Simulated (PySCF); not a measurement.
# C₅H₉NO₃: a tour of settings, part 2 of 2

PySCF 2.14.0. Atoms count from 0.

## (6) Spin-spin couplings: PBE0/pcSseg-0 in chloroform

Job settings and geometry (Å):

```
{"job": {"kind": "j", "xc": "PBE0", "basis": "pcSseg-0", "solvent": "chloroform", "scf": {"damp": 0.3}, "grid": 4}, "charge": 0, "multiplicity": 1}
C     -1.876618     0.043022    -1.410164
N     -1.043594     0.151734    -0.232134
C     -1.579781     0.908965     0.873546
C      0.210042    -0.343811    -0.271635
O      0.665546    -0.947161    -1.218638
C      1.055848    -0.108748     0.992414
O      2.382402    -0.546407     0.743822
C      3.078483     0.209669    -0.091089
O      2.744396     1.267842    -0.535072
H     -1.309824    -0.483041    -2.175332
H     -2.146357     1.034691    -1.777819
H     -2.784788    -0.518317    -1.182033
H     -1.175409     1.925279     0.898469
H     -1.367200     0.422016     1.825029
H     -2.660006     0.972073     0.756744
H      0.689831    -0.708747     1.827255
H      1.060006     0.955947     1.249894
H      4.048266    -0.275249    -0.284911
```

Level: PBE0/pcSseg-0 indirect spin-spin coupling, non-relativistic, IEF-PCM chloroform.

Standard output:

```text
damping 0.30 in the first 6 cycles
final grid: 397072 points
cycle   1  E = -474.4989041523  dE =  1.612e+00  |g| = 1.084e+00  |ddm| = 4.358e+00
cycle   2  E = -474.4893202418  dE =  9.584e-03  |g| = 1.149e+00  |ddm| = 2.480e+00
cycle   3  E = -474.4963912609  dE = -7.071e-03  |g| = 1.136e+00  |ddm| = 2.397e+00
cycle   4  E = -474.4370079735  dE =  5.938e-02  |g| = 1.251e+00  |ddm| = 2.624e+00
cycle   5  E = -474.4242057923  dE =  1.280e-02  |g| = 1.293e+00  |ddm| = 2.780e+00
cycle   6  E = -473.2122575123  dE =  1.212e+00  |g| = 2.730e+00  |ddm| = 5.337e+00
cycle   7  E = -471.1051263557  dE =  2.107e+00  |g| = 4.307e+00  |ddm| = 7.281e+00
cycle   8  E = -474.6355440330  dE = -3.530e+00  |g| = 6.934e-01  |ddm| = 3.648e+00
cycle   9  E = -474.6887847716  dE = -5.324e-02  |g| = 4.713e-01  |ddm| = 1.019e+00
cycle  10  E = -474.7332046158  dE = -4.442e-02  |g| = 4.887e-02  |ddm| = 4.055e-01
cycle  11  E = -474.7335082530  dE = -3.036e-04  |g| = 3.040e-02  |ddm| = 7.247e-02
cycle  12  E = -474.7336677960  dE = -1.595e-04  |g| = 8.974e-03  |ddm| = 3.530e-02
cycle  13  E = -474.7336836131  dE = -1.582e-05  |g| = 1.400e-03  |ddm| = 9.540e-03
cycle  14  E = -474.7336840176  dE = -4.046e-07  |g| = 4.885e-04  |ddm| = 1.685e-03
cycle  15  E = -474.7336840657  dE = -4.804e-08  |g| = 1.945e-04  |ddm| = 6.413e-04
cycle  16  E = -474.7336840726  dE = -6.927e-09  |g| = 5.290e-05  |ddm| = 2.538e-04
cycle  17  E = -474.7336840732  dE = -5.480e-10  |g| = 1.680e-05  |ddm| = 1.149e-04
converged SCF energy = -474.7336840732

Indirect spin-spin couplings (Hz)
  i      j    bonds     total        FC       PSO       DSO        SD
  0 C    9 H    1    145.690   143.938     0.807     0.944         -
  0 C   10 H    1    147.884   146.022     0.972     0.890         -
  0 C   11 H    1    148.299   146.435     0.979     0.884         -
  0 C   12 H    3      0.146     0.342     0.050    -0.246         -
  0 C   13 H    3      4.032     4.348     0.112    -0.427         -
  0 C   14 H    3      4.752     4.671    -0.093     0.174         -
  0 C   15 H    4     -0.670    -0.497     0.098    -0.271         -
  0 C   16 H    4     -0.549    -0.392     0.082    -0.239         -
  1 N    9 H    2      2.507     2.705    -0.165    -0.033         -
  1 N   10 H    2      2.307     2.458    -0.146    -0.005         -
  1 N   11 H    2      1.933     2.083    -0.145    -0.005         -
  1 N   12 H    2      2.739     2.897    -0.154    -0.003         -
  1 N   13 H    2      2.114     2.250    -0.127    -0.009         -
  1 N   14 H    2      2.346     2.543    -0.181    -0.016         -
  1 N   15 H    3      0.019    -0.001     0.053    -0.033         -
  1 N   16 H    3     -0.022    -0.019     0.080    -0.084         -
  2 C    9 H    3      8.083     8.425     0.161    -0.503         -
  2 C   10 H    3      2.023     2.043    -0.022     0.002         -
  2 C   11 H    3      1.236     1.290     0.002    -0.056         -
  2 C   12 H    1    146.007   144.137     0.972     0.898         -
  2 C   13 H    1    143.947   142.051     0.976     0.920         -
  2 C   14 H    1    149.171   147.373     0.911     0.888         -
  2 C   16 H    4      0.379     0.149    -0.137     0.366         -
  3 C    9 H    3      3.725     4.117    -0.640     0.248         -
  3 C   10 H    3      2.764     3.054    -0.037    -0.254         -
  3 C   11 H    3      2.995     3.305    -0.036    -0.275         -
  3 C   12 H    3      0.880     1.021    -0.162     0.021         -
  3 C   13 H    3      2.112     2.237    -0.289     0.164         -
  3 C   14 H    3      7.166     7.504     0.055    -0.394         -
  3 C   15 H    2     -8.084    -8.297    -0.047     0.260         -
  3 C   16 H    2     -6.811    -7.025    -0.107     0.321         -
  3 C   17 H    4     -1.130    -0.918     0.050    -0.262         -
  4 O    9 H    4      1.025     0.888     0.423    -0.286         -
  4 O   10 H    4     -0.898    -1.207     0.186     0.123         -
  4 O   11 H    4     -0.765    -1.082     0.197     0.120         -
  4 O   12 H    4     -1.773    -2.126     0.176     0.176         -
  4 O   13 H    4     -0.415    -0.890     0.294     0.182         -
  4 O   15 H    3     -0.861    -1.232     0.200     0.171         -
  4 O   16 H    3     -1.025    -1.497     0.264     0.209         -
  4 O   17 H    5     -0.358    -0.426     0.020     0.047         -
  5 C    9 H    4     -0.491    -0.361     0.106    -0.235         -
  5 C   10 H    4     -0.491    -0.372     0.107    -0.226         -
  5 C   11 H    4     -0.365    -0.242     0.115    -0.239         -
  5 C   13 H    4      0.431     0.016    -0.052     0.468         -
  5 C   14 H    4      0.393     0.491     0.139    -0.237         -
  5 C   15 H    1    166.235   164.575     0.425     1.235         -
  5 C   16 H    1    151.335   149.600     0.417     1.318         -
  5 C   17 H    3      6.490     6.951     0.111    -0.572         -
  6 O   15 H    2    -12.135   -11.567    -0.526    -0.043         -
  6 O   16 H    2     -1.165    -0.735    -0.427    -0.003         -
  6 O   17 H    2    -41.487   -42.308     0.776     0.044         -
  7 C   13 H    6     -0.159     0.001     0.012    -0.172         -
  7 C   14 H    6     -0.213    -0.029     0.073    -0.257         -
  7 C   15 H    3      8.826     9.322     0.042    -0.538         -
  7 C   16 H    3      2.964     3.368    -0.502     0.099         -
  7 C   17 H    1    243.161   241.976    -0.176     1.361         -
  8 O   15 H    4      0.248    -0.172     0.186     0.235         -
  8 O   16 H    4     -0.177    -0.475     0.494    -0.197         -
  8 O   17 H    2     -8.148   -10.146     1.656     0.343         -
  9 H   10 H    2    -14.023   -12.852     0.843    -2.015         -
  9 H   11 H    2    -13.930   -12.747     0.853    -2.035         -
  9 H   12 H    4     -1.168    -0.192     0.601    -1.578         -
  9 H   13 H    4     -0.241     0.854     0.716    -1.811         -
  9 H   14 H    4     -0.675     0.352     0.645    -1.671         -
  9 H   15 H    5     -0.592     0.048     0.447    -1.087         -
  9 H   16 H    5     -0.579     0.036     0.427    -1.042         -
  9 H   17 H    7     -0.398     0.004     0.241    -0.642         -
 10 H   11 H    2    -12.751   -11.541     0.998    -2.208         -
 10 H   12 H    4     -0.401    -0.427    -0.203     0.229         -
 10 H   13 H    4     -1.631    -0.565     0.680    -1.746         -
 10 H   14 H    4      0.212    -0.136    -0.422     0.770         -
 10 H   17 H    7     -0.497     0.011     0.303    -0.811         -
 11 H   12 H    4     -1.419    -0.495     0.578    -1.502         -
 11 H   13 H    4     -0.680    -0.102     0.271    -0.849         -
 11 H   14 H    4      0.359    -0.337    -0.667     1.364         -
 11 H   15 H    5      0.226     0.601     0.250    -0.625         -
 11 H   17 H    7     -0.561    -0.002     0.364    -0.923         -
 12 H   13 H    2    -13.063   -11.967     0.891    -1.988         -
 12 H   14 H    2    -14.266   -13.097     0.893    -2.062         -
 12 H   16 H    5      1.209    -0.128    -1.014     2.352         -
 12 H   17 H    7     -0.554     0.002     0.319    -0.875         -
 13 H   14 H    2    -14.713   -13.530     0.840    -2.023         -
 13 H   15 H    5      1.273    -0.215    -1.048     2.536         -
 13 H   16 H    5      1.419     0.524    -0.675     1.570         -
 13 H   17 H    7     -0.570     0.004     0.375    -0.949         -
 14 H   15 H    5     -0.243     0.221     0.342    -0.807         -
 14 H   16 H    5     -0.521     0.022     0.404    -0.947         -
 14 H   17 H    7     -0.588     0.059     0.422    -1.069         -
 15 H   16 H    2    -13.614   -13.055     0.897    -1.455         -
 15 H   17 H    4     -1.933    -0.691     0.709    -1.951         -
 16 H   17 H    4     -2.343    -1.028     0.633    -1.948         -
```

Run time: 33 s. Hardware: 1 thread of Arm Neoverse V1, shared host; peak memory 0.82 GiB.

The basis is not made for couplings: without tight functions at the nuclei these values are rough.

Beyond four bonds or across contacts, the largest of 1 Hz or more: H13–H16 1.4 Hz, H13–H15 1.3 Hz, H12–H16 1.2 Hz.

A choice of the couplings up to four bonds, sorted by the number of bonds, with means over like pairs; isotopes 13C, 1H, 15N, 17O:

```csv
pair,bonds,J (Hz),Fermi contact (Hz),dihedral (°)
C7–H17,1,243.2,242.0,–
C5–H15,1,158.8,157.1,–
C0–H9,1,147.3,145.5,–
C2–H12,1,146.4,144.5,–
O6–H17,2,-41.5,-42.3,–
H12–H13,2,-14.0,-12.9,–
H15–H16,2,-13.6,-13.1,–
H9–H10,2,-13.6,-12.4,–
O8–H17,2,-8.1,-10.1,–
C3–H15,2,-7.4,-7.7,–
O6–H15,2,-6.7,-6.2,–
N1–H12,2,2.4,2.6,–
N1–H9,2,2.2,2.4,–
C5–H17,3,6.5,7.0,-174
C7–H15,3,5.9,6.3,–
C2–H9,3,3.8,3.9,–
C3–H12,3,3.4,3.6,–
C3–H9,3,3.2,3.5,–
C0–H12,3,3.0,3.1,–
H15–H17,4,-2.1,-0.9,–
C3–H17,4,-1.1,-0.9,–
```

Means hide unlike values in this fixed geometry: O6–H15 from -12.1 to -1.2 Hz; C7–H15 from 3.0 to 8.8 Hz; C2–H9 from 1.2 to 8.1 Hz. They hold only if the pairs exchange fast.

The spin-dipole term was not solved, so all couplings lack that part.

The response was solved for the nuclei of H alone, so couplings that need other nuclei can be missing.

Quadrupole couplings from the field gradients of the same density:

```
atom  isotope  eQq/h (MHz)     η
  O6      17O        -11.0  0.41
  O8      17O         10.2  0.18
  O4      17O        9.603  0.21
  N1      14N       -5.329  0.04
```

Shifts (BHandHLYP/cc-pVDZ, unscaled) and these couplings together give the proton spectrum at 600 MHz below.

¹H NMR δ 8.04 (t, J = 2.1 Hz, 1H), 4.51 (d, J = 2.1 Hz, 2H), 3.03 (s, 3H), 2.80 (s, 3H). The letters are first-order; like nuclei with unlike couplings give more lines.

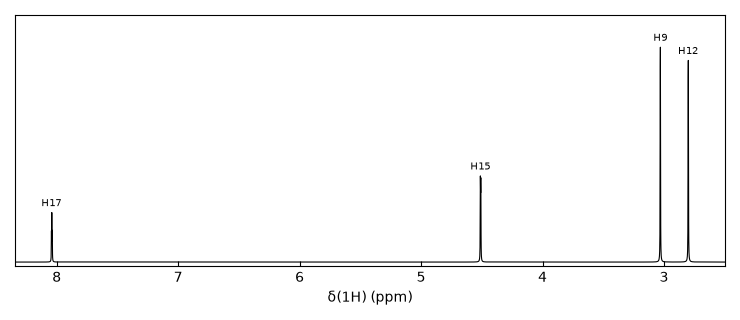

Simulated proton spectrum at 600 MHz, by exact diagonalisation of each spin system; lines 1.2 Hz wide, exchangeable protons uncoupled.

## (7) Outcome

This closing draws on all 2 parts.

| quantity | value |
| --- | --- |
| lowest singlet (mPW1PW91/6-31G*) | 5.96 eV (208 nm), f = 0.001 |
| brightest single state of those computed | state 5, 7.25 eV, f = 0.195 |
| lowest triplet | 5.19 eV |
| ¹³C shifts against TMS (BHandHLYP/cc-pVDZ) | 165.4, 158.0, 61.9, 34.2, 33.5 ppm |
| ¹H shifts against TMS (BHandHLYP/cc-pVDZ, means over atoms taken as alike) | 8.04, 4.51, 3.03, 2.80 ppm |
| ¹⁵N shifts against NH3 (BHandHLYP/cc-pVDZ) | 99.3 ppm |
| ¹⁷O shifts against H2O (BHandHLYP/cc-pVDZ) | 421.0, 386.3, 177.8 ppm |
| largest coupling of the table (PBE0/pcSseg-0) | ¹J(C,H) C7–H17, 243.2 Hz |
| property runs in this session | 5, of which 0 failed and 2 gave unsound results |

**Reading.** Single values in the summary come from the first sound run of each kind (mPW1PW91/6-31G*; BHandHLYP/cc-pVDZ; PBE0/pcSseg-0), which need not be the best level. The first singlet state (HOMO−1→LUMO+1 0.84, HOMO−1→LUMO 0.12) lies at 5.96 eV and is weak; of the 25 states computed, the strongest absorption comes from state 5 at 7.25 eV. The lowest triplet lies 0.77 eV below the lowest singlet (triplets in Tamm-Dancoff, singlets in full TDDFT). At mPW1PW91/6-31G*, states above −ε(HOMO) (6.97 eV) lie where TDDFT describes them poorly and they hang on the basis; the brightest is among them. The basis of mPW1PW91/6-31G* has no diffuse functions, so Rydberg states are missing and the high states are unreliable. In the run at PBE0/pcSseg-0, the largest coupling of the table is C7–H17, 243.2 Hz, of which the Fermi-contact term gives 242.0 Hz. Couplings across rotatable bonds belong to this one conformer; where others are populated, the observed values are averages. Couplings from bases without tight functions are rough.
